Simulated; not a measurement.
# C6H6NO+: geometry at several levels

Wanted for C6H6NO+: geometry at several levels. Charge +1.

Program: an electronic-structure code. Level of theory: the levels named in each step. These are calculated values, not measurements.

**1. Starting point**

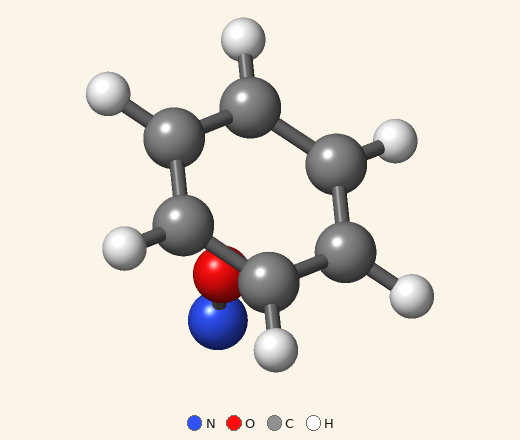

The starting structure, seen from a chosen angle (nitrogen blue, oxygen red, carbon grey, hydrogen white).

As a file:

```xyz
14

N     0.1827    1.6679   -1.6913
O     0.2385    0.8970   -0.8939
C    -0.3142    0.5347    1.4174
C    -1.3296    0.1490    0.5341
C    -1.0929   -0.8720   -0.4002
C     0.1562   -1.4999   -0.4428
C     1.1626   -1.1104    0.4406
C     0.9286   -0.0974    1.3681
H    -0.4963    1.3201    2.1359
H    -2.2929    0.6372    0.5676
H    -1.8737   -1.1674   -1.0860
H     0.3375   -2.2892   -1.1569
H     2.1229   -1.6030    0.4113
H     1.7075    0.1940    2.0568
```

**2. A rough first relaxation, PBE-D4/def2-SVP**

This run stands in another session on the same molecule. It ended at:

```xyz
14

N     0.6855    1.8378   -1.8108
O     0.4190    1.0686   -1.0508
C    -0.3787    0.5111    1.4536
C    -1.4250    0.0611    0.6187
C    -1.1843   -0.9592   -0.3276
C     0.1029   -1.5294   -0.4391
C     1.1492   -1.0794    0.3959
C     0.9084   -0.0591    1.3421
H    -0.5685    1.3003    2.1971
H    -2.4304    0.4998    0.7112
H    -2.0020   -1.3158   -0.9726
H     0.2886   -2.3306   -1.1708
H     2.1503   -1.5302    0.3153
H     1.7219    0.2855    1.9988
```

**3. Relaxation, HF/STO-3G**

Input file input.yaml:

```yaml
crystal:
  periodic: [false, false, false]
  atoms:
    - { symbol: "N", position_ang: [0.68553136, 1.83778374, -1.8107823] }
    - { symbol: O, position_ang: [0.41895645, 1.06856205, -1.05080546] }
    - { symbol: C, position_ang: [-0.37871495, 0.51112401, 1.45357731] }
    - { symbol: C, position_ang: [-1.42504594, 0.06113686, 0.61868806] }
    - { symbol: C, position_ang: [-1.18428016, -0.95916233, -0.32762879] }
    - { symbol: C, position_ang: [0.1029479, -1.52935296, -0.43914862] }
    - { symbol: C, position_ang: [1.14924747, -1.0793668, 0.39586188] }
    - { symbol: C, position_ang: [0.90842622, -0.05905796, 1.34208358] }
    - { symbol: H, position_ang: [-0.56850885, 1.30034819, 2.1971082] }
    - { symbol: H, position_ang: [-2.4304035, 0.49984389, 0.71115435] }
    - { symbol: H, position_ang: [-2.00198239, -1.31580938, -0.97257846] }
    - { symbol: H, position_ang: [0.28861731, -2.33058319, -1.1708348] }
    - { symbol: H, position_ang: [2.15030993, -1.53015085, 0.31532942] }
    - { symbol: H, position_ang: [1.72191915, 0.28548473, 1.99881562] }
total_charge: 1
basis:
  gaussian: { orbitals: STO-3G }
hamiltonian:
  xc: hf
relax:
  f_tol: 0.004
  max_steps: 150
```

Run with:

```
$ dft run input.yaml --threads 4 --pin off --max-ram 10240MiB --backend cpu --events-out ev --progress --plain --runs-dir out
```

What it wrote:

```text
Warning: RAYON_NUM_THREADS=4 ignored (pool sized by the plan → 4); use --threads N
The last accepted step is kept in <dir> (removed where the run ends without a failure and the disk answers)
Engine: dft, x86_64-unknown-linux-gnu
Functional definition: HF
  exchange = exact_x
  correlation = 0
714 factors; integrals over basis functions are off by at most 1.2e-5 eV
mean field evaluation 1: about -9660.5283 eV, gradient 2.6e1 eV
mean field evaluation 2: about -9660.7205 eV, gradient 2.6e1 eV
mean field evaluation 4: about -9663.1072 eV, gradient 3.1e0 eV
mean field evaluation 8: about -9663.1458 eV, gradient 1.9e-2 eV
mean field evaluation 16: about -9663.0726 eV, gradient 1.4e0 eV
mean field -9663.14578936 eV, -355.1140578437 hartree, gradient 2.7e-5 eV, S^2 0.000000; 0 other end points of the search recorded, 0 dependent functions left out
the calculation of the forces begins
reference -9663.14578936 eV, -355.1140578437 hartree; 28, 28 occupied and 18, 18 virtual orbitals, 714 factors
relax step   1: F+E_penalty+E_count = -9663.14578936 eV  Δ(F+E_penalty+E_count) = +0.000e0 eV  max|allowed force component| = 4.033e0 eV/Å  Δτ_max = 0.0000 Å  (58 SCF iters, accepted)
these checks for a lower state are left out or cut short: starts, cluster_reference, orbital_swaps, neighbouring_geometries, increment
714 factors; integrals over basis functions are off by at most 1.3e-5 eV
mean field evaluation 32: about -9663.1048 eV, gradient 1.2e-1 eV
mean field -9663.33320555 eV, -355.1209452615 hartree, gradient 1.6e-5 eV, S^2 0.000000; 0 other end points of the search recorded, 0 dependent functions left out
the calculation of the forces begins
reference -9663.33320555 eV, -355.1209452615 hartree; 28, 28 occupied and 18, 18 virtual orbitals, 714 factors
relax step   2: F+E_penalty+E_count = -9663.33320555 eV  Δ(F+E_penalty+E_count) = -1.874e-1 eV  max|allowed force component| = 1.371e0 eV/Å  Δτ_max = 0.1939 Å  (38 SCF iters, accepted)
these checks for a lower state are left out or cut short: starts, cluster_reference, orbital_swaps, neighbouring_geometries, increment
714 factors; integrals over basis functions are off by at most 1.3e-5 eV
mean field -9663.35741447 eV, -355.1218349229 hartree, gradient 2.1e-5 eV, S^2 0.000000; 0 other end points of the search recorded, 0 dependent functions left out
the calculation of the forces begins
reference -9663.35741447 eV, -355.1218349229 hartree; 28, 28 occupied and 18, 18 virtual orbitals, 714 factors
relax step   3: F+E_penalty+E_count = -9663.35741447 eV  Δ(F+E_penalty+E_count) = -2.421e-2 eV  max|allowed force component| = 1.395e-1 eV/Å  Δτ_max = 0.0631 Å  (32 SCF iters, accepted)
these checks for a lower state are left out or cut short: starts, cluster_reference, orbital_swaps, neighbouring_geometries, increment
714 factors; integrals over basis functions are off by at most 1.3e-5 eV
mean field -9663.35757197 eV, -355.1218407110 hartree, gradient 1.3e-5 eV, S^2 0.000000; 0 other end points of the search recorded, 0 dependent functions left out
the calculation of the forces begins
reference -9663.35757197 eV, -355.1218407110 hartree; 28, 28 occupied and 18, 18 virtual orbitals, 714 factors
relax step   4: F+E_penalty+E_count = -9663.35757197 eV  Δ(F+E_penalty+E_count) = -1.575e-4 eV  max|allowed force component| = 5.986e-2 eV/Å  Δτ_max = 0.0154 Å  (35 SCF iters, accepted)
these checks for a lower state are left out or cut short: starts, cluster_reference, orbital_swaps, neighbouring_geometries, increment
714 factors; integrals over basis functions are off by at most 1.3e-5 eV
mean field -9663.35810877 eV, -355.1218604378 hartree, gradient 2.4e-5 eV, S^2 0.000000; 0 other end points of the search recorded, 0 dependent functions left out
the calculation of the forces begins
reference -9663.35810877 eV, -355.1218604378 hartree; 28, 28 occupied and 18, 18 virtual orbitals, 714 factors
relax step   5: F+E_penalty+E_count = -9663.35810877 eV  Δ(F+E_penalty+E_count) = -5.368e-4 eV  max|allowed force component| = 1.958e-2 eV/Å  Δτ_max = 0.0071 Å  (34 SCF iters, accepted)
these checks for a lower state are left out or cut short: starts, cluster_reference, orbital_swaps, neighbouring_geometries, increment
714 factors; integrals over basis functions are off by at most 1.3e-5 eV
mean field evaluation 64: about -9663.3581 eV, gradient 3.9e-4 eV
mean field -9663.35812151 eV, -355.1218609060 hartree, gradient 2.0e-5 eV, S^2 0.000000; 0 other end points of the search recorded, 0 dependent functions left out
the calculation of the forces begins
reference -9663.35812151 eV, -355.1218609060 hartree; 28, 28 occupied and 18, 18 virtual orbitals, 714 factors
relax step   6: F+E_penalty+E_count = -9663.35812151 eV  Δ(F+E_penalty+E_count) = -1.274e-5 eV  max|allowed force component| = 3.652e-4 eV/Å  Δτ_max = 0.0005 Å  (33 SCF iters, accepted)
714 factors; integrals over basis functions are off by at most 1.3e-5 eV
mean field evaluation 96: about -9621.0703 eV, gradient 7.5e1 eV
mean field -9663.35812151 eV, -355.1218609060 hartree, gradient 8.9e-6 eV, S^2 0.000000; 1 other end points of the search recorded, 0 dependent functions left out
the calculation of the forces begins
reference -9663.35812151 eV, -355.1218609060 hartree; 28, 28 occupied and 18, 18 virtual orbitals, 714 factors
Total energy: -9663.35812151 eV, -355.1218609060 hartree
Atom 0 at     0.668248     1.773737    -1.747214 Å, force     0.000100    -0.000235     0.000263 eV/Å
Atom 1 at     0.390843     0.983142    -0.966267 Å, force    -0.000091     0.000207    -0.000255 eV/Å
Atom 2 at    -0.372630     0.509224     1.431479 Å, force     0.000098    -0.000210    -0.000253 eV/Å
Atom 3 at    -1.406418     0.064131     0.607395 Å, force     0.000328    -0.000104     0.000035 eV/Å
Atom 4 at    -1.168509    -0.943564    -0.327437 Å, force     0.000358     0.000093     0.000134 eV/Å
Atom 5 at     0.103179    -1.506130    -0.438157 Å, force    -0.000069     0.000254     0.000261 eV/Å
Atom 6 at     1.136925    -1.061022     0.385926 Å, force    -0.000367     0.000181    -0.000073 eV/Å
Atom 7 at     0.899027    -0.053360     1.320729 Å, force    -0.000346    -0.000093    -0.000217 eV/Å
Atom 8 at    -0.558473     1.290252     2.160715 Å, force    -0.000015     0.000078     0.000089 eV/Å
Atom 9 at    -2.396015     0.499093     0.695909 Å, force    -0.000153     0.000004     0.000038 eV/Å
Atom 10 at    -1.973132    -1.292083    -0.965751 Å, force    -0.000126    -0.000058    -0.000043 eV/Å
Atom 11 at     0.287282    -2.292043    -1.162570 Å, force     0.000021    -0.000109    -0.000085 eV/Å
Atom 12 at     2.124783    -1.500859     0.302226 Å, force     0.000133    -0.000036     0.000012 eV/Å
Atom 13 at     1.701910     0.290280     1.963857 Å, force     0.000129     0.000029     0.000094 eV/Å
Dipole moment:     0.289998     0.818931    -0.808665 e Å
```

It took 5.3 s on 4 threads of Intel Xeon at 2.70GHz, shared host; peak memory 0.13 GiB.

Step by step:

| step | energy from step 1 (eV) | largest force component (eV/Å) |
| --- | --- | --- |
| 1 | 0.0000 | 4.0328 |
| 2 | -0.1874 | 1.3712 |
| 3 | -0.2116 | 0.1395 |
| 4 | -0.2118 | 0.0599 |
| 5 | -0.2123 | 0.0196 |
| 6 | -0.2123 | 0.0004 |

Step 1 is the start.

Before: Bond lengths: N1–O2 1.114 Å, C3–C4 1.412 Å, C4–C5 1.412 Å, C5–C6 1.412 Å, C6–C7 1.412 Å, C3–C8 1.412 Å, C7–C8 1.412 Å, C3–H9 1.101 Å, C4–H10 1.101 Å, C5–H11 1.101 Å, C6–H12 1.101 Å, C7–H13 1.101 Å, C8–H14 1.101 Å. Angles (14 of 18 angles, heavy atoms first): C3–C4–C5 120.0°, C4–C3–C8 120.0°, C4–C5–C6 120.0°, C5–C6–C7 120.0°, C6–C7–C8 120.0°, C3–C8–C7 120.0°, C3–C4–H10 120.0°, C5–C4–H10 120.0°, C4–C3–H9 120.0°, C8–C3–H9 120.0°, C4–C5–H11 120.0°, C6–C5–H11 120.0°, C5–C6–H12 120.0°, C7–C6–H12 120.0°.

After: Bond lengths: N1–O2 1.145 Å, C3–C4 1.395 Å, C4–C5 1.395 Å, C5–C6 1.395 Å, C6–C7 1.395 Å, C3–C8 1.395 Å, C7–C8 1.395 Å, C3–H9 1.085 Å, C4–H10 1.085 Å, C5–H11 1.085 Å, C6–H12 1.085 Å, C7–H13 1.085 Å, C8–H14 1.085 Å. Angles (14 of 18 angles, heavy atoms first): C3–C4–C5 120.0°, C4–C3–C8 120.0°, C4–C5–C6 120.0°, C5–C6–C7 120.0°, C6–C7–C8 120.0°, C3–C8–C7 120.0°, C3–C4–H10 120.0°, C5–C4–H10 120.0°, C4–C3–H9 120.0°, C8–C3–H9 120.0°, C4–C5–H11 120.0°, C6–C5–H11 120.0°, C5–C6–H12 120.0°, C7–C6–H12 120.0°.

**4. Relaxation, HF/6-31G***

Changes to input.yaml since step 3:

```diff
@@ -19,3 +19,3 @@
 basis:
-  gaussian: { orbitals: STO-3G }
+  gaussian: { orbitals: "6-31G*" }
 hamiltonian:
```

Run with:

```
$ dft run input.yaml --threads 4 --pin off --max-ram 10240MiB --backend cpu --events-out ev --progress --plain --runs-dir out
```

What it wrote:

```text
Warning: RAYON_NUM_THREADS=4 ignored (pool sized by the plan → 4); use --threads N
[... 5 set-up lines as earlier in the session ...]
1495 factors; integrals over basis functions are off by at most 3.1e-4 eV
mean field evaluation 1: about -9778.5218 eV, gradient 5.2e1 eV
mean field evaluation 2: about -9778.7183 eV, gradient 5.2e1 eV
mean field evaluation 4: about -9785.4584 eV, gradient 9.2e0 eV
mean field evaluation 8: about -9785.6826 eV, gradient 6.9e-1 eV
mean field -9785.68418681 eV, -359.6172608904 hartree, gradient 1.2e-5 eV, S^2 0.000000; 0 other end points of the search recorded, 0 dependent functions left out
the calculation of the forces begins
reference -9785.68418681 eV, -359.6172608904 hartree; 28, 28 occupied and 104, 104 virtual orbitals, 1495 factors
relax step   1: F+E_penalty+E_count = -9785.68418681 eV  Δ(F+E_penalty+E_count) = +0.000e0 eV  max|allowed force component| = 7.368e0 eV/Å  Δτ_max = 0.0000 Å  (44 SCF iters, accepted)
these checks for a lower state are left out or cut short: starts, cluster_reference, orbital_swaps, neighbouring_geometries, increment
1495 factors; integrals over basis functions are off by at most 2.9e-4 eV
mean field evaluation 16: about -9785.9773 eV, gradient 4.0e-1 eV
mean field -9786.21957346 eV, -359.6369359867 hartree, gradient 8.3e-5 eV, S^2 0.000000; 0 other end points of the search recorded, 0 dependent functions left out
the calculation of the forces begins
reference -9786.21957346 eV, -359.6369359867 hartree; 28, 28 occupied and 104, 104 virtual orbitals, 1495 factors
relax step   2: F+E_penalty+E_count = -9786.21957346 eV  Δ(F+E_penalty+E_count) = -5.354e-1 eV  max|allowed force component| = 2.018e0 eV/Å  Δτ_max = 0.1937 Å  (36 SCF iters, accepted)
these checks for a lower state are left out or cut short: starts, cluster_reference, orbital_swaps, neighbouring_geometries, increment
1495 factors; integrals over basis functions are off by at most 2.8e-4 eV
mean field -9786.24467807 eV, -359.6378585643 hartree, gradient 3.6e-5 eV, S^2 0.000000; 0 other end points of the search recorded, 0 dependent functions left out
the calculation of the forces begins
reference -9786.24467807 eV, -359.6378585643 hartree; 28, 28 occupied and 104, 104 virtual orbitals, 1495 factors
relax step   3: F+E_penalty+E_count = -9786.24467807 eV  Δ(F+E_penalty+E_count) = -2.510e-2 eV  max|allowed force component| = 3.742e-1 eV/Å  Δτ_max = 0.0163 Å  (39 SCF iters, accepted)
these checks for a lower state are left out or cut short: starts, cluster_reference, orbital_swaps, neighbouring_geometries, increment
1495 factors; integrals over basis functions are off by at most 2.8e-4 eV
mean field evaluation 32: about -9786.2440 eV, gradient 1.5e-3 eV
mean field -9786.24401505 eV, -359.6378341987 hartree, gradient 4.0e-5 eV, S^2 0.000000; 0 other end points of the search recorded, 0 dependent functions left out
the calculation of the forces begins
reference -9786.24401505 eV, -359.6378341987 hartree; 28, 28 occupied and 104, 104 virtual orbitals, 1495 factors
relax step   4: F+E_penalty+E_count = -9786.24401505 eV  Δ(F+E_penalty+E_count) = +6.630e-4 eV  max|allowed force component| = 1.423e-1 eV/Å  Δτ_max = 0.0401 Å  (38 SCF iters, rejected (line search))
these checks for a lower state are left out or cut short: starts, cluster_reference, orbital_swaps, neighbouring_geometries, increment
1495 factors; integrals over basis functions are off by at most 2.8e-4 eV
mean field -9786.24566296 eV, -359.6378947583 hartree, gradient 3.6e-5 eV, S^2 0.000000; 0 other end points of the search recorded, 0 dependent functions left out
the calculation of the forces begins
reference -9786.24566296 eV, -359.6378947583 hartree; 28, 28 occupied and 104, 104 virtual orbitals, 1495 factors
relax step   5: F+E_penalty+E_count = -9786.24566296 eV  Δ(F+E_penalty+E_count) = -9.849e-4 eV  max|allowed force component| = 5.992e-2 eV/Å  Δτ_max = 0.0182 Å  (39 SCF iters, accepted)
these checks for a lower state are left out or cut short: starts, cluster_reference, orbital_swaps, neighbouring_geometries, increment
1495 factors; integrals over basis functions are off by at most 2.8e-4 eV
mean field -9786.24576878 eV, -359.6378986471 hartree, gradient 3.6e-5 eV, S^2 0.000000; 0 other end points of the search recorded, 0 dependent functions left out
the calculation of the forces begins
reference -9786.24576878 eV, -359.6378986471 hartree; 28, 28 occupied and 104, 104 virtual orbitals, 1495 factors
relax step   6: F+E_penalty+E_count = -9786.24576878 eV  Δ(F+E_penalty+E_count) = -1.058e-4 eV  max|allowed force component| = 1.109e-3 eV/Å  Δτ_max = 0.0059 Å  (38 SCF iters, accepted)
1495 factors; integrals over basis functions are off by at most 2.8e-4 eV
mean field evaluation 64: about -9786.2451 eV, gradient 3.2e-1 eV
mean field -9786.24576878 eV, -359.6378986471 hartree, gradient 3.6e-5 eV, S^2 0.000000; 1 other end points of the search recorded, 0 dependent functions left out
the calculation of the forces begins
reference -9786.24576878 eV, -359.6378986471 hartree; 28, 28 occupied and 104, 104 virtual orbitals, 1495 factors
Total energy: -9786.24576878 eV, -359.6378986471 hartree
Atom 0 at     0.721234     1.906951    -1.878175 Å, force    -0.000631    -0.000340     0.000280 eV/Å
Atom 1 at     0.463283     1.185734    -1.166254 Å, force     0.001110     0.000969    -0.000862 eV/Å
Atom 2 at    -0.379698     0.486069     1.448815 Å, force    -0.000043    -0.000115    -0.000142 eV/Å
Atom 3 at    -1.410799     0.041455     0.627829 Å, force     0.000086    -0.000151     0.000038 eV/Å
Atom 4 at    -1.173536    -0.963263    -0.304431 Å, force     0.000176     0.000102     0.000016 eV/Å
Atom 5 at     0.094840    -1.523358    -0.415735 Å, force    -0.000187    -0.000063     0.000299 eV/Å
Atom 6 at     1.125956    -1.078731     0.405236 Å, force    -0.000282    -0.000348     0.000244 eV/Å
Atom 7 at     0.888690    -0.074009     1.337505 Å, force    -0.000289    -0.000435     0.000404 eV/Å
Atom 8 at    -0.569410     1.244276     2.186886 Å, force     0.000024    -0.000014    -0.000099 eV/Å
Atom 9 at    -2.397126     0.456199     0.731560 Å, force     0.000034    -0.000068     0.000107 eV/Å
Atom 10 at    -1.976555    -1.324761    -0.920949 Å, force     0.000033    -0.000034     0.000070 eV/Å
Atom 11 at     0.271753    -2.317635    -1.118190 Å, force    -0.000023     0.000114    -0.000000 eV/Å
Atom 12 at     2.099479    -1.529544     0.337113 Å, force     0.000021     0.000198    -0.000199 eV/Å
Atom 13 at     1.678910     0.251416     1.989631 Å, force    -0.000029     0.000186    -0.000157 eV/Å
Dipole moment:     0.405076     1.138511    -1.124047 e Å
```

Wall time 16 s (4 threads of Intel Xeon at 2.70GHz, shared host); peak memory 0.37 GiB.

Step by step:

| step | energy from step 1 (eV) | largest force component (eV/Å) |
| --- | --- | --- |
| 1 | 0.0000 | 7.3680 |
| 2 | -0.5354 | 2.0181 |
| 3 | -0.5605 | 0.3742 |
| 4 | -0.5598 | 0.1423 |
| 5 | -0.5615 | 0.0599 |
| 6 | -0.5616 | 0.0011 |

Step 1 is the start. Step 4 was tried and not accepted.

Before: Bond lengths: N1–O2 1.114 Å, C3–C4 1.412 Å, C4–C5 1.412 Å, C5–C6 1.412 Å, C6–C7 1.412 Å, C3–C8 1.412 Å, C7–C8 1.412 Å, C3–H9 1.101 Å, C4–H10 1.101 Å, C5–H11 1.101 Å, C6–H12 1.101 Å, C7–H13 1.101 Å, C8–H14 1.101 Å. Angles (14 of 18 angles, heavy atoms first): C3–C4–C5 120.0°, C4–C3–C8 120.0°, C4–C5–C6 120.0°, C5–C6–C7 120.0°, C6–C7–C8 120.0°, C3–C8–C7 120.0°, C3–C4–H10 120.0°, C5–C4–H10 120.0°, C4–C3–H9 120.0°, C8–C3–H9 120.0°, C4–C5–H11 120.0°, C6–C5–H11 120.0°, C5–C6–H12 120.0°, C7–C6–H12 120.0°.

After: Bond lengths: N1–O2 1.046 Å, C3–C4 1.391 Å, C4–C5 1.391 Å, C5–C6 1.391 Å, C6–C7 1.391 Å, C3–C8 1.391 Å, C7–C8 1.391 Å, C3–H9 1.075 Å, C4–H10 1.075 Å, C5–H11 1.075 Å, C6–H12 1.075 Å, C7–H13 1.075 Å, C8–H14 1.075 Å. Angles (14 of 18 angles, heavy atoms first): C3–C4–C5 120.0°, C4–C3–C8 120.0°, C4–C5–C6 120.0°, C5–C6–C7 120.0°, C6–C7–C8 120.0°, C3–C8–C7 120.0°, C3–C4–H10 120.0°, C5–C4–H10 120.0°, C4–C3–H9 120.0°, C8–C3–H9 120.0°, C4–C5–H11 120.0°, C6–C5–H11 120.0°, C5–C6–H12 120.0°, C7–C6–H12 120.0°.

(Continued in part 2 of 2.)
